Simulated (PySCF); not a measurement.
# Pd²⁵⁺: atomic calculation

System: Pd²⁵⁺, configuration 1s2 2s2 2p6 3s2 3p6 3d3, multiplicity 4.
Method: unrestricted PBE0, even-tempered 19s12p8d4f3g, spin-free X2C-1e, Gaussian nucleus (PySCF).

Input:
```python
from pyscf import gto, scf, dft, mp, cc
mol = gto.M(atom="Pd 0 0 0", charge=25, spin=3, symmetry="D2h",
            basis=gto.etbs([(0, 19, 2.9, 2.5), (1, 12, 3.8, 2.5), (2, 8, 3.8, 2.5), (3, 4, 15, 2.7), (4, 3, 22, 2.7)]),
            nucmod="G")
mf = dft.UKS(mol, xc="PBE0").sfx2c1e()
mf.irrep_nelec = {'Ag': (3, 3), 'B1g': (1, 0), 'B2g': (1, 0), 'B3g': (1, 0), 'B1u': (2, 2), 'B2u': (2, 2), 'B3u': (2, 2)}
mf.kernel()
```

The script is an equivalent of what the driver set up; the driver started from orbitals of its own, so the log can be shorter than this script's would be, and it computed the properties (radii, ⟨L²⟩, response) afterwards. It held the occupations shell by shell, which the script's counts by irreducible representation don't always enforce.

Hardware: 1 CPU thread, shared host.

Log (extracts):
```
damping factor = 0
level_shift factor = 0
DIIS = <class 'pyscf.scf.diis.CDIIS'>
diis_start_cycle = 1
diis_space = 10
diis_damp = 0
SCF conv_tol = 1e-09
SCF conv_tol_grad = None
number electrons alpha = 12  beta = 9
XC functionals = PBE0
    C. Adamo and V. Barone.,  J. Chem. Phys. 110, 6158 (1999)
    M. Ernzerhof and G. E. Scuseria.,  J. Chem. Phys. 110, 5029 (1999)
cycle= 1 E= -4657.49144179263  delta_E= -0.00901  |g|= 0.0183  |ddm|= 0.0337
cycle= 2 E= -4657.49144581875  delta_E= -4.03e-06  |g|= 0.00104  |ddm|= 0.000995
cycle= 3 E= -4657.49144583681  delta_E= -1.81e-08  |g|= 0.000189  |ddm|= 6.62e-05
cycle= 4 E= -4657.4914458373  delta_E= -4.86e-10  |g|= 2.98e-06  |ddm|= 9.32e-06
converged SCF energy = -4657.4914458373  <S^2> = 3.7501783  2S+1 = 4.0000892
```

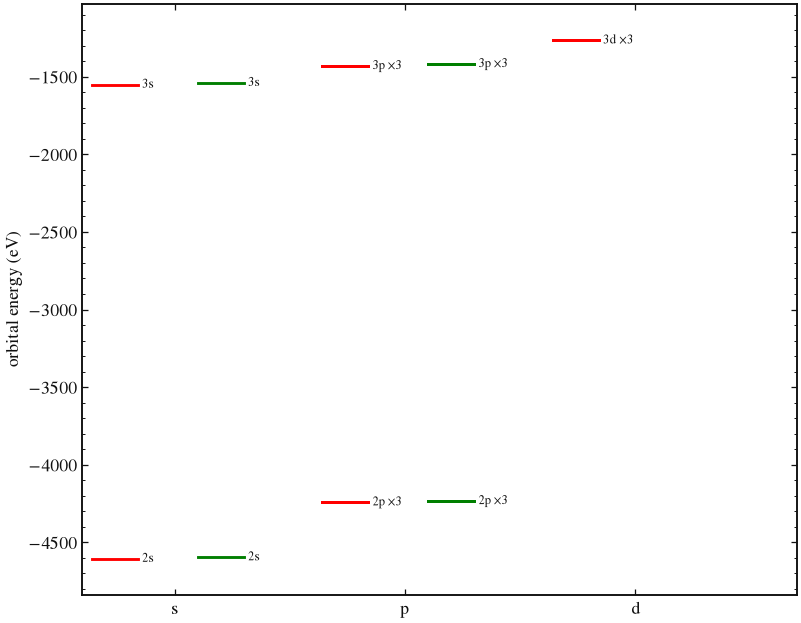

Orbital energies of the mean field, from the top down to −4606 eV, by angular momentum, α spin at the left of each column and β at the right; ×n counts the orbitals under one label. The highest filled orbital is 3d α at −1266 eV, the lowest empty one d α at −1243 eV.

Key numbers:

```tsv
quantity	value
outcome	converged
total energy	−4657.4914 hartree
⟨S²⟩	3.750
⟨L²⟩	12.00
SCF iterations	4
CPU time	6.9 s (integrals apart)
```
